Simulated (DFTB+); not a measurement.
# Single-point calculation, with input and output: C4H7

System: C4H7, multiplicity 2, SMILES C[C]1CC1.
Method: GFN1-xTB, R-SCC, dispersion built in, COSMO solvent methanole (DFTB+ 25.1).

The geometry comes from this level: GFN2-xTB.

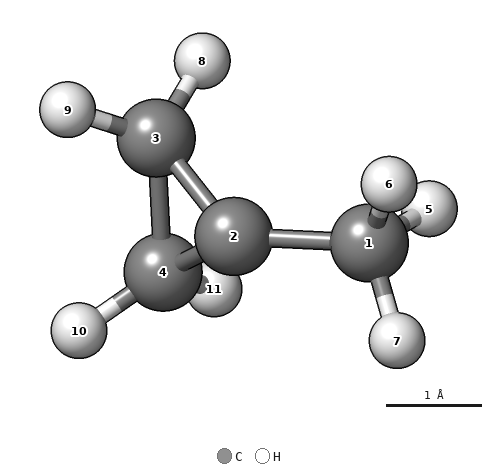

*The structure (ball-and-stick view, seen at a tilt; atoms are numbered from 1 in the order of the input).*

Bond lengths as drawn: C–C 1.46 to 1.52 Å and C–H 1.08 to 1.10 Å.

## The input (dftb_in.hsd)
```
Geometry {
  TypeNames {
    "C" "H"
  }
  TypesAndCoordinates [Angstrom] {
    1 -0.920470 1.174580 -0.388420
    1 0.218750 0.407090 0.138790
    1 0.308990 -0.803400 0.958170
    1 0.997400 -0.711970 -0.396190
    2 -1.680090 0.509980 -0.821460
    2 -1.396920 1.748500 0.405670
    2 -0.593520 1.857630 -1.171920
    2 -0.563370 -1.439960 1.070960
    2 0.943670 -0.805580 1.834630
    2 2.078050 -0.653870 -0.397480
    2 0.607510 -1.283000 -1.232730
  }
}
Hamiltonian = xTB {
  Method = "GFN1-xTB"
  Filling = Fermi {
    Temperature [Kelvin] = 300
  }
  SpinPolarisation = Colinear {
    UnpairedElectrons = 1
  }
  SpinConstants {
    ShellResolvedSpin = No
    C = 0.0
    H = 0.0
  }
  Solvation = Cosmo {
    Solvent = fromName {
      "methanole"
    }
    RadiiScaling {
      C = 1.1
      H = 1.1
    }
    AngularGrid = 110
    FreeEnergyShift [kcal/mol] = 0.0
    Solver = DomainDecomposition {
      MaxMoment = 10
      Accuracy = 1e-08
    }
  }
}
Options {
  WriteResultsTag = Yes
}
ParserOptions {
  ParserVersion = 14
}
```

Machine: 1 thread of Intel Xeon (Granite Rapids), 192 GiB of memory available, shared host.

Launched with:
```bash
dftb+ > dftb.out
```

## The program's output
```
|  DFTB+ development version (commit: a23bfb2)

Reading input file 'dftb_in.hsd'
Parser version: 14

--------------------------------------------------------------------------------

Processed input in HSD format written to 'dftb_pin.hsd'

Starting initialization...
--------------------------------------------------------------------------------
OpenMP threads:              1
Chosen random seed:          554545627
Current stacksize:           unlimited
Mode:                        Static calculation
Self consistent charges:     Yes
SCC-tolerance:                 0.100000E-04
Max. scc iterations:                    100
Shell resolved Hubbard:      Yes
Spin polarisation:           Yes
Nr. of up electrons:            12.000000
Nr. of down electrons:          11.000000
Periodic boundaries:         No
Electronic solver:           Relatively robust
Mixer:                       Broyden mixer
Mixing parameter:                  0.200000
Nr. of chrg. vec. in memory:            100
Max. SCC-cycles:                        100
tblite library version:      0.3.0
-> parametrization:          GFN1-xTB
-> repulsion:                Yes
-> dispersion:               Yes
-> halogen bonding:          Yes
-> electrostatics:           Yes
   -> isotropic:             Yes
   -> anisotropic:           No
   -> third-order:           Yes
Electronic temperature:              0.950045E-03 H      0.258520E-01 eV
Initial charges:             Set automatically (system chrg:   0.000E+00)
Included shells:             C:  s, p
                             H:  s, s2
Solvation:                   conductor like screening model
Dielectric constant:           3.360000E+01
Free energy shift:             0.000000E+00 H      0.000000E+00 eV
Grid points:                   1.210000E+03 total           110 per atom
Solver:                      domain decomposition
SASA model:                  No
Solvated fields rescaled:    Yes
Spin coupling constants:     C   1(s)-1(s):   0.000000E+00
                             C   1(s)-2(p):   0.000000E+00
                             C   2(p)-1(s):   0.000000E+00
                             C   2(p)-2(p):   0.000000E+00
                             H   1(s)-1(s):   0.000000E+00
                             H   1(s)-2(s):   0.000000E+00
                             H   2(s)-1(s):   0.000000E+00
                             H   2(s)-2(s):   0.000000E+00
Extra options:
                             Mulliken analysis

--------------------------------------------------------------------------------

***  Geometry step: 0

 iSCC Total electronic   Diff electronic      SCC error
    1   -0.12307829E+02    0.00000000E+00    0.79715611E+00
    2   -0.12307808E+02   -0.12307829E+02    0.41529121E-01
    3   -0.12308043E+02    0.20381378E-04    0.24924869E-01
    4   -0.12308176E+02   -0.23480223E-03    0.84973093E-03
    5   -0.12308176E+02   -0.13300479E-03    0.11539594E-02
    6   -0.12308176E+02   -0.12007160E-06    0.15545791E-03
    7   -0.12308176E+02   -0.25483982E-06    0.35905831E-04
    8   -0.12308176E+02   -0.21180249E-08    0.39205685E-04
    9   -0.12308176E+02    0.20154722E-09    0.84707007E-05

Total Energy:                      -12.1223493065 H         -329.8659 eV
Extrapolated to 0K:                -12.1223493065 H         -329.8659 eV
Total Mermin free energy:          -12.1223493065 H         -329.8659 eV
Force related energy:              -12.1223493065 H         -329.8659 eV

Cavity information written to dftbp.cosmo

--------------------------------------------------------------------------------
--------------------------------------------------------------------------------
SCC                                    +       0.13 ( 97.2%)       0.13 ( 97.1%)
--------------------------------------------------------------------------------
Missing                                +       0.00 (  2.8%)       0.00 (  2.9%)
Total                                  =       0.14 (100.0%)       0.14 (100.0%)
--------------------------------------------------------------------------------
```

## File band.out
```
 KPT            1  SPIN            1  KWEIGHT    1.0000000000000000
     1    -18.1219  1.00000
     2    -17.4169  1.00000
     3    -16.5293  1.00000
     4    -15.7358  1.00000
     5    -15.2922  1.00000
     6    -14.4979  1.00000
     7    -14.4336  1.00000
     8    -14.0279  1.00000
     9    -13.3840  1.00000
    10    -12.4451  1.00000
    11    -12.1315  1.00000
    12     -9.3147  1.00000
    13     -3.5408  0.00000
    14     -3.1050  0.00000
    15     -2.8898  0.00000
    16     -2.1786  0.00000
    17     -2.1003  0.00000
    18     -1.6596  0.00000
    19     -1.5331  0.00000
    20     -1.2470  0.00000
    21      3.1807  0.00000
    22      5.1168  0.00000
    23      6.0725  0.00000
    24      8.2556  0.00000
    25      8.2840  0.00000
    26      9.3344  0.00000
    27      9.9345  0.00000
    28     10.5928  0.00000
    29     10.7392  0.00000
    30     12.6531  0.00000

 KPT            1  SPIN            2  KWEIGHT    1.0000000000000000
     1    -18.1219  1.00000
     2    -17.4169  1.00000
     3    -16.5293  1.00000
     4    -15.7358  1.00000
     5    -15.2922  1.00000
     6    -14.4979  1.00000
     7    -14.4336  1.00000
     8    -14.0279  1.00000
     9    -13.3840  1.00000
    10    -12.4451  1.00000
    11    -12.1315  1.00000
    12     -9.3147  0.00000
    13     -3.5408  0.00000
    14     -3.1050  0.00000
    15     -2.8898  0.00000
    16     -2.1786  0.00000
    17     -2.1003  0.00000
    18     -1.6596  0.00000
    19     -1.5331  0.00000
    20     -1.2470  0.00000
    21      3.1807  0.00000
    22      5.1168  0.00000
    23      6.0725  0.00000
    24      8.2556  0.00000
    25      8.2840  0.00000
    26      9.3344  0.00000
    27      9.9345  0.00000
    28     10.5928  0.00000
    29     10.7392  0.00000
    30     12.6531  0.00000
```

## Summary

| quantity | value |
| --- | --- |
| outcome | converged |
| Mermin free energy | −12.122349 hartree |
| solvation energy | −0.000682 hartree |
| basis functions | 30 |
| dipole moment | 1.30 D |
| peak memory | 0.071 GiB |

## Notes

Settings chosen away from the usual ones: angular_grid. Further notes kept with the run: no spin polarisation.

Cost: the DFTB+ run behind this (11 atoms in its input) took 0.18 s (wall time) on one thread of Intel Xeon 6975P-C (Granite Rapids). The machine was shared with other jobs, which can slow a run.
